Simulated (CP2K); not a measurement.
# AM1 run of C3H9NSi (SMILES C=CC(N)[SiH3])

What is the energy difference between two shapes of C3H9NSi at AM1? 

Program for the calculation: CP2K 2026.2.

2 further runs of the same task are left out: 1 that didn't finish, 1 set aside as unsound or not needed.

**1. The structure to begin with**

C3H9NSi: 14 atoms, total charge 0, spin state singlet. As SMILES, `C=CC(N)[SiH3]`. Geometry: a rough force-field guess. This is one conformer, not always the lowest.

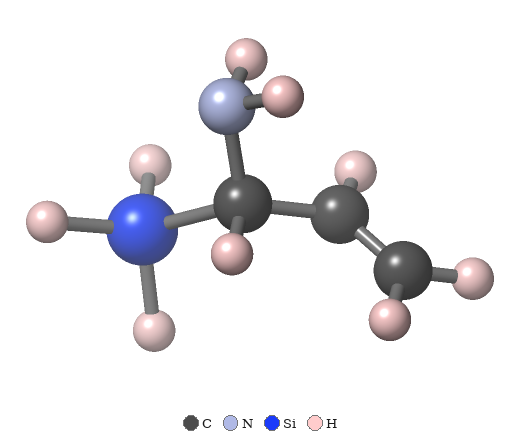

The structure, seen from a chosen angle (carbon dark grey, nitrogen light blue, silicon blue, hydrogen pink).

**2. Energy and gradient at AM1**

molecule.xyz reads:

```xyz
14

C     -1.627700     0.201200     1.454600
C     -1.009700    -0.227900     0.380700
C      0.439000    -0.022800     0.142500
N      1.207300    -1.326400     0.193900
Si     0.894900     0.881000    -1.482600
H     -1.183000     0.830100     2.224500
H     -2.715300     0.070400     1.554600
H     -1.521100    -0.773700    -0.373800
H      0.898800     0.600800     1.007000
H      0.948600    -1.767200     1.126200
H      0.713000    -1.957000    -0.479200
H      2.379100     1.105100    -1.590200
H      0.182100     2.247600    -1.515100
H      0.381100     0.109700    -2.614300
```

qs.inp reads:

```
&GLOBAL
 PROJECT qs
 RUN_TYPE ENERGY_FORCE
 PRINT_LEVEL MEDIUM
&END

&FORCE_EVAL
 METHOD QS
 &DFT
  ! Quickstep
  &QS
   METHOD AM1
   EPS_DEFAULT 1.0E-10
   &SE
    &COULOMB
     CUTOFF [angstrom] 50
     RC_RANGE [angstrom] 0
    &END
    &EXCHANGE
     CUTOFF [angstrom] 50
     RC_RANGE [angstrom] 0
    &END
   &END
  &END
  ! cluster boundary conditions
  &POISSON
   PERIODIC NONE
   POISSON_SOLVER ANALYTIC
  &END
  ! self-consistent field
  &SCF
   SCF_GUESS ATOMIC
   EPS_SCF 1.0E-07
   MAX_SCF 50
   &OT
    MINIMIZER DIIS
    PRECONDITIONER FULL_ALL
   &END
   &OUTER_SCF
    EPS_SCF 1.0E-07
    MAX_SCF 8
   &END
  &END
  &PRINT
   &MOMENTS
    PERIODIC F
    REFERENCE COM
    MAX_MOMENT 1
   &END
   &MO_CUBES
    NLUMO 3
    NHOMO -1
    WRITE_CUBE F
   &END
   &HIRSHFELD OFF
   &END
  &END
 &END
 ! atoms, cell and kinds
 &SUBSYS
  ! box in angstrom
  &CELL
   ABC 21.1 20.2 20.8
   PERIODIC NONE
  &END
  &TOPOLOGY
   COORD_FILE_NAME molecule.xyz
   COORD_FILE_FORMAT XYZ
   &CENTER_COORDINATES
   &END
  &END
 &END
 ! extra output
 &PRINT
  &FORCES ON
  &END
 &END
&END
```

On the command line:

```console
$ OMP_NUM_THREADS=1 cp2k.psmp qs.inp > qs.out
```

Standard output:

```text
CP2K| version string:                                       CP2K version 2026.2
 CP2K| Input file name                                                    qs.inp

 GLOBAL| Basis set file name                                           BASIS_SET
 GLOBAL| Potential file name                                           POTENTIAL
 GLOBAL| Coordinate file name                                       molecule.xyz
 GLOBAL| Method name                                                        CP2K
 GLOBAL| Project name                                                         qs
 GLOBAL| Run type                                                   ENERGY_FORCE
 GLOBAL| FFT library                                                       FFTW3
 GLOBAL| Diagonalization library                                       ScaLAPACK
 GLOBAL| Global print level                                               MEDIUM
 GLOBAL| Total number of message passing processes                             1
 GLOBAL| Number of threads for this process                                    1
 GLOBAL| CPU model name                                                  UNKNOWN

 CELL| Volume [angstrom^3]:                                          8865.376000
 CELL| Vector a [angstrom]:      21.100     0.000     0.000   |a| =    21.100000
 CELL| Vector b [angstrom]:       0.000    20.200     0.000   |b| =    20.200000
 CELL| Vector c [angstrom]:       0.000     0.000    20.800   |c| =    20.800000
 CELL| Angle (b,c), alpha [degree]:                                    90.000000
 CELL| Angle (a,c), beta  [degree]:                                    90.000000
 CELL| Angle (a,b), gamma [degree]:                                    90.000000
 CELL| Numerically orthorhombic:                                             YES
 CELL| Periodicity                                                          NONE

 GENERATE|  Preliminary Number of Bonds generated:                             0
 GENERATE|  Achieved consistency in connectivity generation.

                                   2008 - 2015

 SEMIEMPIRICAL|                             Coulomb Integral cutoff/taper values
 SEMIEMPIRICAL| Cutoff [a.u.]                                             94.486
 SEMIEMPIRICAL| Taper  [a.u.]                                             94.486
 SEMIEMPIRICAL| Range  [a.u.]                                              0.000

 SEMIEMPIRICAL|                            Exchange Integral cutoff/taper values
 SEMIEMPIRICAL| Cutoff [a.u.]                                             94.486
 SEMIEMPIRICAL| Taper  [a.u.]                                             94.486
 SEMIEMPIRICAL| Range  [a.u.]                                              0.000

 ATOMIC KIND INFORMATION

  1. Atomic kind: C                                     Number of atoms:       3

     Orbital Basis Set                                             Carbon_STO-6G

       Number of orbital shell sets:                                           2
       Number of orbital shells:                                               2
       Number of primitive Cartesian functions:                               12
       Number of Cartesian basis functions:                                    4
       Number of spherical basis functions:                                    4
       Norm type:                                                              2

     AE Potential information for                                         Carbon
       Gaussian exponent of the core charge distribution:               3.373250
       Electronic configuration (s p d ...):                       2   2   0   0

  2. Atomic kind: N                                     Number of atoms:       1

     Orbital Basis Set                                           Nitrogen_STO-6G

       Number of orbital shell sets:                                           2
       Number of orbital shells:                                               2
       Number of primitive Cartesian functions:                               12
       Number of Cartesian basis functions:                                    4
       Number of spherical basis functions:                                    4
       Norm type:                                                              2

     AE Potential information for                                       Nitrogen
       Gaussian exponent of the core charge distribution:               3.555556
       Electronic configuration (s p d ...):                       2   3   0   0

  3. Atomic kind: Si                                    Number of atoms:       1

     Orbital Basis Set                                            Silicon_STO-6G

       Number of orbital shell sets:                                           2
       Number of orbital shells:                                               2
       Number of primitive Cartesian functions:                               12
       Number of Cartesian basis functions:                                    4
       Number of spherical basis functions:                                    4
       Norm type:                                                              2

     AE Potential information for                                        Silicon
       Gaussian exponent of the core charge distribution:               1.623245
       Electronic configuration (s p d ...):                       2   2   0   0

  4. Atomic kind: H                                     Number of atoms:       9

     Orbital Basis Set                                           Hydrogen_STO-6G

       Number of orbital shell sets:                                           1
       Number of orbital shells:                                               1
       Number of primitive Cartesian functions:                                6
       Number of Cartesian basis functions:                                    1
       Number of spherical basis functions:                                    1
       Norm type:                                                              2

     AE Potential information for                                       Hydrogen
       Gaussian exponent of the core charge distribution:              12.500000
       Electronic configuration (s p d ...):                       1   0   0   0

 MOLECULE KIND INFORMATION

 All atoms are their own molecule, skipping detailed information

 TOTAL NUMBERS AND MAXIMUM NUMBERS

  Total number of            - Atomic kinds:                                   4
                             - Atoms:                                         14
                             - Shell sets:                                    19
                             - Shells:                                        19
                             - Primitive Cartesian functions:                114
                             - Cartesian basis functions:                     29
                             - Spherical basis functions:                     29

  Maximum angular momentum of the orbital basis functions:                     1

 MODULE QUICKSTEP: ATOMIC COORDINATES IN ANGSTROM

   Atom Kind Element         X             Y             Z       Z(eff)     Mass
      1    1 C     6      9.090400     10.155900     12.049500   4.0000  12.0107
      2    1 C     6      9.708400      9.726800     10.975600   4.0000  12.0107
      3    1 C     6     11.157100      9.931900     10.737400   4.0000  12.0107
[... 10 lines of this table left out ...]
     14    4 H     1     11.099200     10.064400      7.980600   1.0000   1.0079

 SCF PARAMETERS         Density guess:                                    ATOMIC
                        --------------------------------------------------------
                        max_scf:                                              50
                        max_scf_history:                                       0
                        max_diis:                                              4
                        --------------------------------------------------------
                        eps_scf:                                        1.00E-07
                        eps_scf_history:                                0.00E+00
                        eps_diis:                                       0.00E+00
                        eps_eigval:                                     1.00E-05
                        --------------------------------------------------------
                        level_shift [a.u.]:                             0.000000
                        --------------------------------------------------------
                        Outer loop SCF in use
                        No variables optimised in outer loop
                        eps_scf                                         1.00E-07
                        max_scf                                                8
                        No outer loop optimization
                        step_size                                       5.00E-01

 PW_GRID| Information for grid number                                          1
 PW_GRID| Cutoff [a.u.]                                                      1.0
 PW_GRID| spherical cutoff:                                                   NO
 PW_GRID|   Bounds   1             -9       8                Points:          18
 PW_GRID|   Bounds   2             -9       8                Points:          18
 PW_GRID|   Bounds   3             -9       8                Points:          18
 PW_GRID| Volume element (a.u.^3)   10.26         Volume (a.u.^3)     59826.5235
 PW_GRID| Grid span                                                    FULLSPACE

 POISSON| Solver                                                        ANALYTIC
 POISSON| Periodicity                                                       NONE

 Extrapolation method: initial_guess

 Number of electrons:                                                         30
 Number of occupied orbitals:                                                 15
 Number of molecular orbitals:                                                15

 Number of orbital functions:                                                 29
 Number of independent orbital functions:                                     29

 SCF WAVEFUNCTION OPTIMIZATION

  ----------------------------------- OT ---------------------------------------
  Minimizer      : DIIS                : direct inversion
                                         in the iterative subspace
                                         using   7 DIIS vectors
                                         safer DIIS on
  Preconditioner : FULL_ALL            : diagonalization, state selective
  Precond_solver : DEFAULT
  stepsize       :    0.15000000                  energy_gap     :    0.08000000
  eps_taylor     :   0.10000E-15                  max_taylor     :             4
  ----------------------------------- OT ---------------------------------------

  Step     Update method      Time    Convergence         Total energy    Change
  ------------------------------------------------------------------------------
     1 OT DIIS     0.15E+00    0.0     0.35450977       -22.2861136560 -2.23E+01
     2 OT DIIS     0.15E+00    0.0     0.30831690       -23.8470901748 -1.56E+00
     3 OT DIIS     0.15E+00    0.0     0.31707933       -25.8906132115 -2.04E+00
[... 46 lines of this table left out ...]
    50 OT DIIS     0.15E+00    0.0     0.00228140       -29.3168434371 -4.17E-04

  Leaving inner SCF loop after reaching    50 steps.

  Core-core repulsion energy [eV]:                           2203.14596561033204
  Core Hamiltonian energy [eV]:                             -1214.15633287305764
  Two-electron integral energy [eV]:                        -3573.48302593301332
  Electronic energy [eV]:                                   -3000.89784583956407

  Total energy [eV]:                                         -797.75188022923214

  Atomic reference energy [eV]:                               798.59076925659042
  Heat of formation [kcal/mol]:                                19.34524207376985

  outer SCF iter =    1 RMS gradient =   0.23E-02 energy =        -29.3168434371

  ----------------------------------- OT ---------------------------------------
  Minimizer      : DIIS                : direct inversion
                                         in the iterative subspace
                                         using   7 DIIS vectors
                                         safer DIIS on
  Preconditioner : FULL_ALL            : diagonalization, state selective
  Precond_solver : DEFAULT
  stepsize       :    0.15000000                  energy_gap     :    0.08000000
  eps_taylor     :   0.10000E-15                  max_taylor     :             4
  ----------------------------------- OT ---------------------------------------

  Step     Update method      Time    Convergence         Total energy    Change
  ------------------------------------------------------------------------------
     1 OT DIIS     0.15E+00    0.0     0.00669011       -29.3179530204 -1.11E-03
     2 OT DIIS     0.15E+00    0.0     0.00402118       -29.3202849852 -2.33E-03
     3 OT DIIS     0.15E+00    0.0     0.00072712       -29.3216401704 -1.36E-03
[... 7 lines of this table left out ...]
    11 OT DIIS     0.15E+00    0.0     0.00000006       -29.3216916115 -5.89E-12

  *** SCF run converged in    11 steps ***

  Core-core repulsion energy [eV]:                           2203.14596561033204
  Core Hamiltonian energy [eV]:                             -1212.65352333460828
  Two-electron integral energy [eV]:                        -3576.75249607932983
  Electronic energy [eV]:                                   -3001.02977137427297

  Total energy [eV]:                                         -797.88380576394093

  Atomic reference energy [eV]:                               798.59076925659042
  Heat of formation [kcal/mol]:                                16.30296672933130

  outer SCF iter =    2 RMS gradient =   0.55E-07 energy =        -29.3216916115
  outer SCF loop converged in   2 iterations or   61 steps

 POPULATION ANALYSIS

  # Atom   Element   Kind        Atomic population                    Net charge
       1      C         1                 4.203495                     -0.203495
       2      C         1                 4.180489                     -0.180489
       3      C         1                 4.324135                     -0.324135
[... 10 lines of this table left out ...]
      14      H         4                 1.176943                     -0.176943
 # Total charge                          30.000000                     -0.000000

 SE_DIPOLE| Dipole type                                             non-periodic
 SE_DIPOLE| Moment [a.u.]           0.57383329       0.00155146      -0.11316324
 SE_DIPOLE| Moment [Debye]          1.45853860       0.00394341      -0.28763224
 SE_DIPOLE| Derivative [a.u.]       0.00000000       0.00000000       0.00000000

 *** WARNING in qs_scf_post_se.F:140 :: Printing of MO cube files not ***
 *** implemented for Semi-Empirical method.                           ***

 ENERGY| Total FORCE_EVAL ( QS ) energy [hartree]            -29.321691611494686

 FORCES| Atomic forces [hartree/bohr]
 FORCES|   Atom     x               y               z               |f|
 FORCES|      1 -2.55949727E-02  1.70762897E-02  1.46926550E-02   3.40965748E-02
 FORCES|      2  3.02600018E-02  9.39387806E-03 -6.80546475E-03   3.24072061E-02
 FORCES|      3  4.52544632E-02 -2.43341259E-02  1.04918578E-02   5.24423035E-02
[... 11 lines of this table left out ...]
 FORCES| Sum     1.23512311E-15  3.36536354E-16  1.12410081E-15
 FORCES| Total atomic force                                       1.70363977E-15

 MEMORY| Estimated peak process memory [MiB]                                 139

 -------------------------------------------------------------------------------
 ----                             MULTIGRID INFO                            ----
 -------------------------------------------------------------------------------
 total grid count     :          1806              cutoff [a.u.]            1.00

 -------------------------------------------------------------------------------
 -                                                                             -
 -                                T I M I N G                                  -
 -                                                                             -
 -------------------------------------------------------------------------------
 SUBROUTINE                       CALLS  ASD         SELF TIME        TOTAL TIME
                                MAXIMUM       AVERAGE  MAXIMUM  AVERAGE  MAXIMUM
 CP2K                                 1  1.0    0.004    0.004    0.863    0.863
 qs_forces                            1  2.0    0.000    0.000    0.849    0.849
 qs_energies                          1  3.0    0.000    0.000    0.845    0.845
 scf_env_do_scf                       1  4.0    0.000    0.000    0.840    0.840
 scf_env_do_scf_inner_loop           61  5.0    0.004    0.004    0.823    0.823
 qs_scf_new_mos                      61  6.0    0.001    0.001    0.743    0.743
 qs_scf_loop_do_ot                   61  7.0    0.000    0.000    0.742    0.742
 ot_scf_mini                         61  8.0    0.001    0.001    0.708    0.708
 dbcsr_multiply_generic            1368 11.3    0.038    0.038    0.640    0.640
 ot_mini                             61  9.0    0.000    0.000    0.486    0.486
 qs_ot_get_derivative                61 10.0    0.001    0.001    0.375    0.375
 make_m2s                          2736 12.3    0.020    0.020    0.267    0.267
 qs_ot_get_derivative_diag           49 11.0    0.001    0.001    0.230    0.230
 multiply_cannon                   1368 12.3    0.109    0.109    0.185    0.185
 qs_ot_get_p                         63  8.9    0.000    0.000    0.165    0.165
 -------------------------------------------------------------------------------

 -------------------------------------------------------------------------------
```

Wall time 1.3 s (1 thread of Arm Neoverse N1, shared host); peak memory 0.14 GiB.

(Continued in part 2 of 2.)
